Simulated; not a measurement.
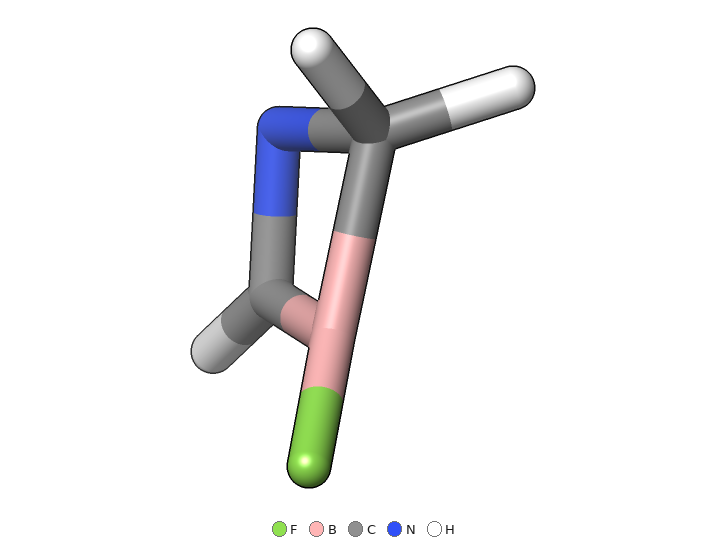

The picture shows the input geometry.

The calculation was set up as follows.

```yaml
crystal:
  periodic: [false, false, false]
  atoms:
    - {symbol: F, position_ang: [0.213159, -1.007260, 1.918416]}
    - {symbol: B, position_ang: [-0.024142, -0.304825, 0.836167]}
    - {symbol: C, position_ang: [0.319032, 1.128458, 0.345830]}
    - {symbol: N, position_ang: [0.303903, 0.728579, -0.881174]}
    - {symbol: C, position_ang: [-0.301671, -0.640555, -0.682292]}
    - {symbol: H, position_ang: [0.656468, 2.120930, 0.633910]}
    - {symbol: H, position_ang: [0.257089, -1.432686, -1.186244]}
    - {symbol: H, position_ang: [-1.331639, -0.649742, -1.040312]}
basis:
  gaussian: {orbitals: "6-31G*"}
hamiltonian: {xc: {name: r2SCAN}, dispersion: d3bj}
md: {timestep: 0.5 fs, n_steps: 50, ensemble: nve, temperature: 500, initial_velocities: maxwell_boltzmann, seed: 641}
```

Command:

```sh
dft run in.yaml --threads 2 --pin off --events-out ev --progress --plain --max-ram 4352MiB
```

Output (its end):

```
mean field -7001.74857915 eV, -257.3095143281 hartree, gradient 2.3e-5 eV, S^2 0.000000; 0 other end points of the search recorded, 0 dependent functions left out
the calculation of the forces begins
reference -7001.74858482 eV, -257.3095145363 hartree; 18, 18 occupied and 63, 63 virtual orbitals, 903 factors
903 factors; their error is unknown
mean field -7001.74857915 eV, -257.3095143281 hartree, gradient 2.4e-5 eV, S^2 0.000000; 1 other end points of the search recorded, 0 dependent functions left out
the calculation of the forces begins
reference -7001.74858482 eV, -257.3095145363 hartree; 18, 18 occupied and 63, 63 virtual orbitals, 903 factors
md step    50: t =    25.00 fs  T =   409.8 K  F+E_penalty+E_count = -7001.78425699 eV  E_kin = 0.317836 eV  conserved = -7001.46642103 eV  (51 SCF iters)
Total energy: -7001.78426266 eV, -257.3108256728 hartree
Atom 0 at     0.275167    -1.023202     1.889642 Å, force    -0.163982     0.457181    -0.163678 eV/Å
Atom 1 at    -0.137569    -0.256950     0.879166 Å, force     0.306218    -0.323132    -0.974769 eV/Å
Atom 2 at     0.262271     1.171459     0.331405 Å, force    -0.196329    -0.149299     1.445508 eV/Å
Atom 3 at     0.389417     0.668700    -0.846631 Å, force     0.266957     0.225320    -0.848898 eV/Å
Atom 4 at    -0.336008    -0.638169    -0.696947 Å, force     0.192421    -0.501674     0.571663 eV/Å
Atom 5 at     0.624871     2.163926     0.646508 Å, force    -0.095276    -0.263681    -0.363228 eV/Å
Atom 6 at     0.244349    -1.486412    -1.156574 Å, force    -0.596894     0.603626     0.356926 eV/Å
Atom 7 at    -1.342384    -0.560720    -1.134891 Å, force     0.286884    -0.048341    -0.023524 eV/Å
Dipole moment:    -0.164130     0.051892     0.089886 e Å
```

Self-consistency was reached.

Cost: the run behind this (8 atoms in its input) took 1.9 min of wall time on 2 threads of Arm Neoverse V1. The host was shared with other jobs. The program was a development build.
